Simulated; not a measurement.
**Geometry relaxation of CH₆AlFS (part 1 of 2)**

The run: geometry relaxation of CH₆AlFS. Method and program: RKS r2SCAN-D4/def2-SVP.

The input holds or restrains some coordinates. Figures and captions count atoms from 1; the log counts them from 0 in places.

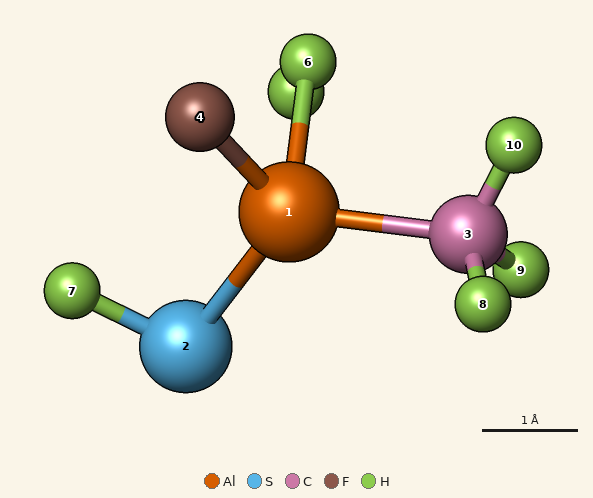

Figure 1. The starting structure (ball-and-stick view, seen at a tilt; atoms are numbered from 1 in the order of the input). Sticks mark near contacts. Bond lengths as drawn: Al–C 1.94 Å, Al–F 1.68 Å, Al–H 1.87 Å, Al–S 2.20 Å, C–H 1.10 Å, H–H 0.67 Å and H–S 1.35 Å.

## Input
```yaml
crystal:
  periodic: [false, false, false]
  atoms:
    - { symbol: Al, position_ang: [0.149979, 0.357331, 0.346485] }
    - { symbol: S, position_ang: [1.576153, 1.6414, -0.729263] }
    - { symbol: C, position_ang: [-1.422778, -0.344231, -0.537699] }
    - { symbol: F, position_ang: [0.244925, 0.3793, 2.022774] }
    - { symbol: H, position_ang: [1.436996, -1.171894, 0.105607] }
    - { symbol: H, position_ang: [0.987485, -1.301699, 0.579576] }
    - { symbol: H, position_ang: [2.30704, 1.891481, 0.381474] }
    - { symbol: H, position_ang: [-2.231573, 0.40596, -0.558852] }
    - { symbol: H, position_ang: [-1.221188, -0.624476, -1.585799] }
    - { symbol: H, position_ang: [-1.827036, -1.233174, -0.0243] }
basis:
  gaussian: { orbitals: def2-SVP }
hamiltonian:
  xc: r2scan
  dispersion: d4
output:
  forces: true
relax:
  f_tol: 0.02
  max_steps: 50
  escape_saddle: false
  constraints: [{ distance: [0, 5] }, { distance: [4, 5] }]
scf:
  lower_state_search: "off"
```

Run on 1 thread of Arm Neoverse V2, 24 GiB of memory available, shared host.

Launch command:
```bash
dft run input.yaml --threads 1 --pin off --max-ram 2560MiB --backend cpu --events-out ev --progress --plain --runs-dir out
```

## Log
```
The last accepted step is kept in [file] (removed where the run ends without a failure and the disk answers)
Engine: dft, aarch64-unknown-linux-gnu
Functional definition: r2SCAN
  parameter k0 = 0.174
  parameter k1 = 0.065
  parameter a1 = 4.9479
  exchange = r2scan_x(k0 = k0, k1 = k1, a1 = a1)
  correlation = r2scan_c
these checks for a lower state are left out or cut short: stability, starts, cluster_reference, orbital_swaps, neighbouring_geometries, increment
1052 factors; their error is unknown
mean field evaluation 1: about -21267.0841 eV, gradient 6.0e1 eV
mean field evaluation 2: about -21257.9961 eV, gradient 8.7e1 eV
mean field evaluation 4: about -21274.8843 eV, gradient 4.6e0 eV
mean field evaluation 8: about -21274.9345 eV, gradient 8.9e-2 eV
mean field evaluation 16: about -21274.8795 eV, gradient 3.8e-5 eV
mean field -21274.87950783 eV, -781.8374012815 hartree, gradient 6.0e-6 eV, S^2 0.000000; 0 other end points of the search recorded, 0 dependent functions left out
the calculation of the forces begins
reference -21274.87951909 eV, -781.8374016953 hartree; 25, 25 occupied and 69, 69 virtual orbitals, 1052 factors
relax step   1: F+E_penalty+E_count = -21274.92537227 eV  Δ(F+E_penalty+E_count) = +0.000e0 eV  max|allowed force component| = 6.030e-2 eV/Å  Δτ_max = 0.0000 Å  (15 SCF iters, accepted)
  distance Al 0 - H 5 held at 1.873000 Å   reaction = -8.5505e-1 eV/Å
  distance H 4 - H 5 held at 0.666000 Å   reaction = -4.7283e0 eV/Å
these checks for a lower state are left out or cut short: stability, starts, cluster_reference, orbital_swaps, neighbouring_geometries, increment
1052 factors; their error is unknown
mean field -21274.88171369 eV, -781.8374823452 hartree, gradient 1.2e-6 eV, S^2 0.000000; 0 other end points of the search recorded, 0 dependent functions left out
the calculation of the forces begins
reference -21274.88172494 eV, -781.8374827587 hartree; 25, 25 occupied and 69, 69 virtual orbitals, 1052 factors
relax step   2: F+E_penalty+E_count = -21274.92756389 eV  Δ(F+E_penalty+E_count) = -2.192e-3 eV  max|allowed force component| = 4.252e-2 eV/Å  Δτ_max = 0.0423 Å  (19 SCF iters, accepted)
  distance Al 0 - H 5 held at 1.873000 Å   reaction = -8.1228e-1 eV/Å
  distance H 4 - H 5 held at 0.666000 Å   reaction = -4.7001e0 eV/Å
these checks for a lower state are left out or cut short: stability, starts, cluster_reference, orbital_swaps, neighbouring_geometries, increment
1052 factors; their error is unknown
mean field evaluation 32: about -21274.8830 eV, gradient 1.3e-6 eV
mean field -21274.88299956 eV, -781.8375296001 hartree, gradient 1.3e-6 eV, S^2 0.000000; 0 other end points of the search recorded, 0 dependent functions left out
the calculation of the forces begins
reference -21274.88301080 eV, -781.8375300133 hartree; 25, 25 occupied and 69, 69 virtual orbitals, 1052 factors
relax step   3: F+E_penalty+E_count = -21274.92884866 eV  Δ(F+E_penalty+E_count) = -1.285e-3 eV  max|allowed force component| = 2.869e-2 eV/Å  Δτ_max = 0.0431 Å  (20 SCF iters, accepted)
  distance Al 0 - H 5 held at 1.873000 Å   reaction = -8.2201e-1 eV/Å
  distance H 4 - H 5 held at 0.666000 Å   reaction = -4.6864e0 eV/Å
these checks for a lower state are left out or cut short: stability, starts, cluster_reference, orbital_swaps, neighbouring_geometries, increment
1052 factors; their error is unknown
mean field -21274.88443792 eV, -781.8375824589 hartree, gradient 1.4e-6 eV, S^2 0.000000; 0 other end points of the search recorded, 0 dependent functions left out
the calculation of the forces begins
reference -21274.88444915 eV, -781.8375828716 hartree; 25, 25 occupied and 69, 69 virtual orbitals, 1052 factors
relax step   4: F+E_penalty+E_count = -21274.93027044 eV  Δ(F+E_penalty+E_count) = -1.422e-3 eV  max|allowed force component| = 5.186e-2 eV/Å  Δτ_max = 0.0516 Å  (20 SCF iters, accepted)
  distance Al 0 - H 5 held at 1.873000 Å   reaction = -8.3292e-1 eV/Å
  distance H 4 - H 5 held at 0.666000 Å   reaction = -4.6732e0 eV/Å
these checks for a lower state are left out or cut short: stability, starts, cluster_reference, orbital_swaps, neighbouring_geometries, increment
1052 factors; their error is unknown
mean field -21274.88374160 eV, -781.8375568695 hartree, gradient 2.4e-6 eV, S^2 0.000000; 0 other end points of the search recorded, 0 dependent functions left out
the calculation of the forces begins
reference -21274.88375280 eV, -781.8375572813 hartree; 25, 25 occupied and 69, 69 virtual orbitals, 1052 factors
relax step   5: F+E_penalty+E_count = -21274.92949069 eV  Δ(F+E_penalty+E_count) = +7.797e-4 eV  max|allowed force component| = 1.550e-1 eV/Å  Δτ_max = 0.2121 Å  (19 SCF iters, rejected (line search))
  distance Al 0 - H 5 held at 1.873000 Å   reaction = -8.6794e-1 eV/Å
  distance H 4 - H 5 held at 0.666000 Å   reaction = -4.6705e0 eV/Å
these checks for a lower state are left out or cut short: stability, starts, cluster_reference, orbital_swaps, neighbouring_geometries, increment
1052 factors; their error is unknown
mean field -21274.88704255 eV, -781.8376781774 hartree, gradient 1.6e-6 eV, S^2 0.000000; 0 other end points of the search recorded, 0 dependent functions left out
the calculation of the forces begins
reference -21274.88705377 eV, -781.8376785898 hartree; 25, 25 occupied and 69, 69 virtual orbitals, 1052 factors
relax step   6: F+E_penalty+E_count = -21274.93280811 eV  Δ(F+E_penalty+E_count) = -2.538e-3 eV  max|allowed force component| = 3.075e-2 eV/Å  Δτ_max = 0.0893 Å  (19 SCF iters, accepted)
  distance Al 0 - H 5 held at 1.873000 Å   reaction = -8.4468e-1 eV/Å
  distance H 4 - H 5 held at 0.666000 Å   reaction = -4.6854e0 eV/Å
these checks for a lower state are left out or cut short: stability, starts, cluster_reference, orbital_swaps, neighbouring_geometries, increment
1052 factors; their error is unknown
mean field -21274.88719643 eV, -781.8376838322 hartree, gradient 1.4e-6 eV, S^2 0.000000; 0 other end points of the search recorded, 0 dependent functions left out
the calculation of the forces begins
reference -21274.88720764 eV, -781.8376842441 hartree; 25, 25 occupied and 69, 69 virtual orbitals, 1052 factors
relax step   7: F+E_penalty+E_count = -21274.93296049 eV  Δ(F+E_penalty+E_count) = -1.524e-4 eV  max|allowed force component| = 3.044e-2 eV/Å  Δτ_max = 0.0247 Å  (20 SCF iters, accepted)
  distance Al 0 - H 5 held at 1.873000 Å   reaction = -8.3355e-1 eV/Å
  distance H 4 - H 5 held at 0.666000 Å   reaction = -4.6824e0 eV/Å
these checks for a lower state are left out or cut short: stability, starts, cluster_reference, orbital_swaps, neighbouring_geometries, increment
1052 factors; their error is unknown
mean field evaluation 64: about -21274.8805 eV, gradient 4.7e-5 eV
mean field -21274.88051166 eV, -781.8374381716 hartree, gradient 1.7e-6 eV, S^2 0.000000; 0 other end points of the search recorded, 0 dependent functions left out
the calculation of the forces begins
reference -21274.88052286 eV, -781.8374385832 hartree; 25, 25 occupied and 69, 69 virtual orbitals, 1052 factors
relax step   8: F+E_penalty+E_count = -21274.92621254 eV  Δ(F+E_penalty+E_count) = +6.748e-3 eV  max|allowed force component| = 8.429e-2 eV/Å  Δτ_max = 0.1546 Å  (19 SCF iters, rejected (line search))
  distance Al 0 - H 5 held at 1.873000 Å   reaction = -8.5522e-1 eV/Å
  distance H 4 - H 5 held at 0.666000 Å   reaction = -4.6925e0 eV/Å
these checks for a lower state are left out or cut short: stability, starts, cluster_reference, orbital_swaps, neighbouring_geometries, increment
1052 factors; their error is unknown
mean field -21274.88723988 eV, -781.8376854289 hartree, gradient 1.4e-6 eV, S^2 0.000000; 0 other end points of the search recorded, 0 dependent functions left out
the calculation of the forces begins
reference -21274.88725107 eV, -781.8376858402 hartree; 25, 25 occupied and 69, 69 virtual orbitals, 1052 factors
relax step   9: F+E_penalty+E_count = -21274.93304691 eV  Δ(F+E_penalty+E_count) = -8.642e-5 eV  max|allowed force component| = 5.562e-2 eV/Å  Δτ_max = 0.0188 Å  (20 SCF iters, accepted)
  distance Al 0 - H 5 held at 1.873000 Å   reaction = -8.0603e-1 eV/Å
  distance H 4 - H 5 held at 0.666000 Å   reaction = -4.6752e0 eV/Å
these checks for a lower state are left out or cut short: stability, starts, cluster_reference, orbital_swaps, neighbouring_geometries, increment
1052 factors; their error is unknown
mean field -21274.88771400 eV, -781.8377028525 hartree, gradient 1.4e-6 eV, S^2 0.000000; 0 other end points of the search recorded, 0 dependent functions left out
the calculation of the forces begins
reference -21274.88772520 eV, -781.8377032642 hartree; 25, 25 occupied and 69, 69 virtual orbitals, 1052 factors
relax step  10: F+E_penalty+E_count = -21274.93349947 eV  Δ(F+E_penalty+E_count) = -4.526e-4 eV  max|allowed force component| = 1.413e-2 eV/Å  Δτ_max = 0.0097 Å  (20 SCF iters, accepted)
  distance Al 0 - H 5 held at 1.873000 Å   reaction = -8.2775e-1 eV/Å
  distance H 4 - H 5 held at 0.666000 Å   reaction = -4.6803e0 eV/Å
```

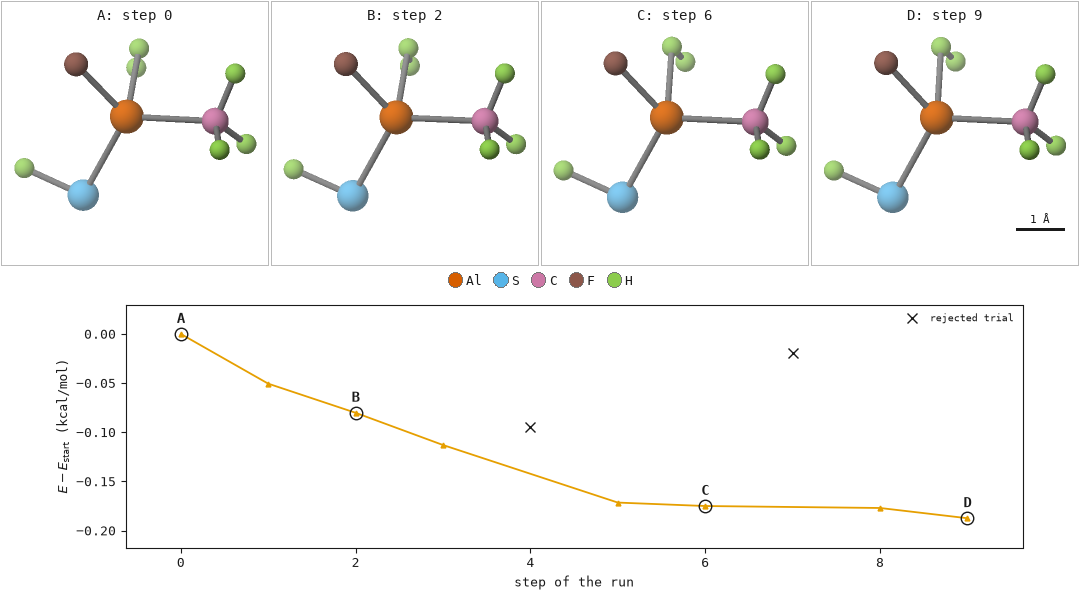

Figure 2. Frames of the restrained relaxation (ball-and-stick view, seen at a tilt) above the curves, on which the letters mark them (the first geometry is step 0 here and step 1 in the log).

The run behind this (10 atoms in its input) needed 36 s (wall time) on one thread of Arm Neoverse V2. The machine was shared with other jobs. The program was a development build.
